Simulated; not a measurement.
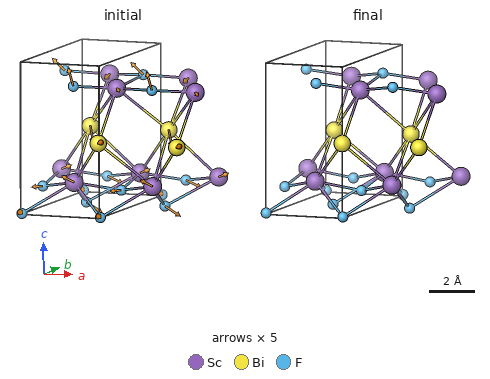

The structure of crystalline Sc2BiF3 (a generated structure, set up in P1) (coarse preliminary run) before (left) and after (right) a relaxation, at one scale. The orange arrows give the displacements (the part carried along by the change of the cell is left out), 5 times their true length.

The picture is a ball-and-stick view of the cell of the calculation, repeated 2 × 1 × 1 with one cell outlined, seen slightly off an axis.

All numbers below come from DFT PBE, scalar-relativistic, plane waves, PAW.

The input:
```yaml
crystal:
  lattice:
    - [3.9085404027, -0.0139003645, 0.0363555623]
    - [-0.0240761376, 6.9928545237, -0.0044426027]
    - [0.0637306235, -0.0044962883, 7.0220006441]
  atoms:
    - { symbol: Sc, position: [0.5401119702, 0.181827324, 0.1969981498] }
    - { symbol: Sc, position: [1.0009281923, 0.6654309156, 0.1999199611] }
    - { symbol: Sc, position: [0.9702848174, 0.3249026196, 0.804888858] }
    - { symbol: Sc, position: [0.4892226759, 0.823611964, 0.811008698] }
    - { symbol: Bi, position: [0.4997130061, 0.4953040574, 0.5205135673] }
    - { symbol: Bi, position: [0.9779223737, 1.0148087402, 0.4897750915] }
    - { symbol: F, position: [0.4580765798, 0.4840466989, 0.0213299389] }
    - { symbol: F, position: [1.0194026964, -0.0032344261, 0.0070140651] }
    - { symbol: F, position: [1.0136041033, 0.3428790339, 0.1351250924] }
    - { symbol: F, position: [0.4669794303, 0.8125478401, 0.1430719438] }
    - { symbol: F, position: [0.5406796568, 0.1680336337, 0.8296424253] }
    - { symbol: F, position: [1.0230744977, 0.6898415987, 0.8407122088] }
basis:
  ecutwfc: 420
kpoints:
  mp_grid: { grid: [6, 4, 4] }
hamiltonian:
  xc: pbe
scf:
  occupations: { method: gaussian, width: 0.2 }
  lower_state_search: "off"
output:
  forces: true
  stress: true
  eigenvalues: true
relax:
  adjacent_minimum: "off"
  f_tol: 0.025
  max_steps: 60
  cell: { stress_tol: 0.25 }
```

Command:
```bash
dft run input.yaml --threads 1 --pin off --max-ram 2560MiB --backend cpu --events-out ev --progress --plain --runs-dir out
```

> Summarise the run.

The run was cut off at its time limit before the relaxation converged, so the last structure is only a point on the way. The atom that moves furthest relative to the cell is Bi5 (0.20 Å along [0 1 −2]). Largest moves by element: Bi 0.20 Å, F 0.18 Å, Sc 0.14 Å. The drawn cell changes as follows: a 3.909 → 3.822 Å (−2.2 %), b 6.993 → 6.849 Å (−2.1 %), c 7.022 → 6.970 Å (−0.7 %), β 88.9° → 88.8°, γ 90.4° → 90.7°; the volume changes by −5.0 %. Near-neighbour distances that change, for instance: Sc2–Bi5 3.238 → 2.946 Å, Sc4–Bi6 3.329 → 3.058 Å, Sc1–Bi6 3.198 → 3.022 Å, Sc2–Bi5 (another image) 3.183 → 3.020 Å. Among the angles between lasting bonds that change: Sc1–F7–Sc2 106.5° → 97.4°, Sc2–F12–Sc4 96.0° → 104.6°, Sc1–F7–Sc4 170.0° → 177.9°. The space group stays P1 (No. 1). After 1 geometry step the energy has fallen by 70.3 meV per atom. Largest force component: 1.5 eV/Å at the start, 0.91 eV/Å at the end. The pressure goes from −1.92 to 0.91 GPa. Cost: 9.3 min on 1 thread of Arm Neoverse N1, with other jobs on the host, peak memory 0.73 GiB.
